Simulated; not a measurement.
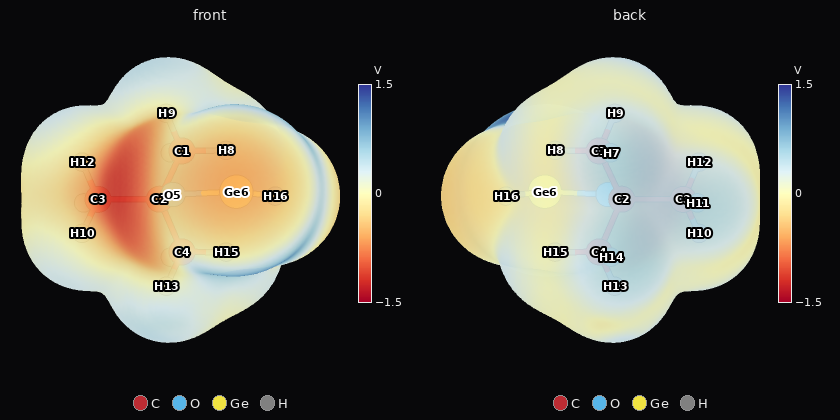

Figure. C$_{4}$H$_{10}$GeO. The electrostatic potential painted on the density surface at 0.001 e/bohr³, seen from the front and from behind; the colour scale runs from red (negative) to blue (positive).

Geometry: PBE0-D4/def2-TZVP.

Theory: RKS PBE0-D4/def2-TZVPP.

```xyz
16

C    -0.3859   -1.0362    0.8794
C     0.2117    0.0835    0.0407
C     1.7072   -0.1223   -0.1367
C    -0.4792    0.1756   -1.3115
O     0.0762    1.3302    0.7363
Ge   -1.3516    2.2244    1.2918
H    -0.2490   -2.0019    0.3875
H    -1.4573   -0.8777    1.0232
H     0.1008   -1.0760    1.8565
H     2.1357    0.7012   -0.7112
H     1.9113   -1.0579   -0.6628
H     2.2015   -0.1546    0.8362
H    -0.0592    0.9989   -1.8938
H    -0.3451   -0.7491   -1.8772
H    -1.5513    0.3427   -1.1837
H    -2.4889    1.1966    0.7699
```

> Which sites attract a positive test charge, and which a negative one?

A positive charge is drawn to the negative regions and a negative charge to the positive ones. The most negative region (about −1.1 V, or −25 kcal/mol for a unit charge) lies over O5, the most positive (about +1.4 V, or +32 kcal/mol for a unit charge) over Ge6. O5 is a likely acceptor of a hydrogen bond.

Cost: the PBE0-D4/def2-TZVPP single point behind this (16 atoms in its input) took 11 s (wall time) on 4 threads of Intel Xeon 6975P-C. Launch command: `dft run in.yaml --threads 4 --pin off --events-out ev --progress --plain --max-ram 11315MiB`. The host was shared, so the time is rough. The program was a development build.
